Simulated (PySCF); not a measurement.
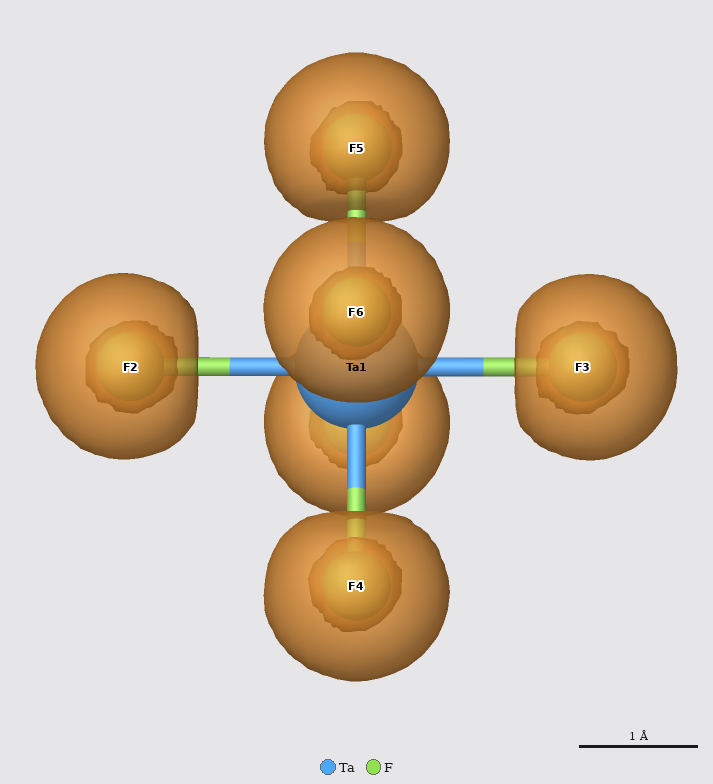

Figure 1: F$_{6}$Ta (SMILES [F][Ta-]([F])([F])([F])([F])[F]) (charge −1). Isosurface of the ELF at 0.75 (orange), seen from one side. Core shells and regions of very low density are left out.

Geometry: PBE0-D3(BJ)/ma-def2-SVP; core potentials replace the inner electrons of Ta.

All numbers below come from PySCF 2.14.0, density-fitted response routines, DFT single point, gas phase, functional BP86.

```xyz
7

Ta    0.0010    0.0014   -0.0077
F    -0.0116   -0.0029    1.9131
F     0.0137    0.0056   -1.9286
F     1.9211    0.0114    0.0050
F    -1.9192   -0.0085   -0.0203
F    -0.0091    1.9218   -0.0036
F     0.0108   -1.9190   -0.0120
```

Question: Where are the electrons localised?

Answer: The ELF exceeds this value in six regions wrapped around F (the valence shell of each).

Values along some short contacts:
Ta–F (1.92 Å): the ELF peaks at about 0.85 in the valence shell of F, 0.6 Å from its nucleus, and drops to about 0.20 between the two atoms.

Run time: the PySCF run behind this (7 atoms in its input) needed 15 s of wall time on one thread of Arm Neoverse V1, with a peak memory of 0.46 GiB. The host was shared with other jobs, which can slow a run.
